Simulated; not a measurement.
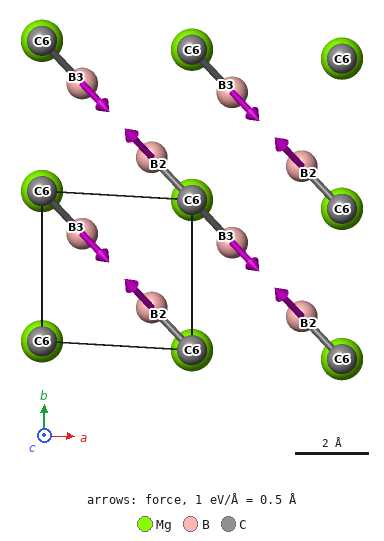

Starting geometry of crystalline MgB$_{4}$C (a generated structure, set up in Cmmm) (coarse preliminary run) with the computed forces as purple arrows. Style: ball-and-stick. Shown: the cell of the calculation, repeated 2 × 2 × 1 with one cell outlined, along the c axis.

These are results of DFT PBE, scalar-relativistic, plane waves, PAW, not measurements.

Input file:
```yaml
crystal:
  lattice:
    - [2.85546614, -3.02966506, 0.0]
    - [2.85546614, 3.02966506, 0.0]
    - [0.0, 0.0, 3.38189941]
  atoms:
    - { symbol: Mg, position: [0.0, 0.0, 0.5] }
    - { symbol: B, position: [0.73176285, 0.26823715, 0.76275083] }
    - { symbol: B, position: [0.26823715, 0.73176285, 0.76275083] }
    - { symbol: B, position: [0.73176285, 0.26823715, 0.23724917] }
    - { symbol: B, position: [0.26823715, 0.73176285, 0.23724917] }
    - { symbol: C, position: [0.0, 0.0, 0.0] }
basis:
  ecutwfc: 420
kpoints:
  mp_grid: { grid: [4, 4, 6] }
hamiltonian:
  xc: pbe
scf:
  occupations: { method: gaussian, width: 0.1 }
  lower_state_search: "off"
output:
  forces: true
  stress: true
  eigenvalues: true
relax:
  adjacent_minimum: "off"
  f_tol: 0.04
  max_steps: 70
  cell: { stress_tol: 0.4 }
```

Run as
```bash
dft run input.yaml --threads 1 --pin off --max-ram 2048MiB --backend cpu --events-out ev --progress --plain --runs-dir out
```

What follows when this structure is relaxed?

It isn't relaxed: the largest force vector, on B atoms, is 2.69 eV/Å. Measured relative to the changing cell, the final displacements run against the starting forces (cosine between the two patterns −0.77). The largest moves relative to the cell, 0.50 Å, are those of B2, B3, B4 and B5. B4 goes along [1 −1 0]. C and Mg stay in place. Cell: a = b 4.163 → 5.188 Å (+24.6 %), c 3.382 → 3.622 Å (+7.1 %), γ 93.4° → 113.0°. Volume +53.3 %. Some distances before and after: Mg1–B2 1.852 → 2.074 Å, B2–B4 1.777 → 1.978 Å, B2–C6 1.813 → 2.000 Å, Mg1–C6 1.691 → 1.811 Å. Among the angles between lasting bonds that change: B2–C6–B3 127.5° → 131.5°, B2–B4–C6 63.7° → 65.7°, B2–B4–C6 116.3° → 114.3°. The space group stays Cmmm (No. 65). The energy falls by 356 meV per atom in 14 accepted moves (17 points after the start). Largest force component: 2.2 eV/Å at the start, 0.0034 eV/Å at the end. The pressure goes from 42.27 to 0.06 GPa. The SCF was repeated 3 times at an unchanged geometry on a basis and grid sized afresh for the cell, which shifted the energy by 14.4 meV per atom at most. The run took 25 s on 1 thread of Intel(R) Xeon(R) 6975P-C (Granite Rapids) (shared host), peak memory 0.39 GiB.

Limits of the set-up: the k-point mesh may be coarse for a cell with partly filled bands.
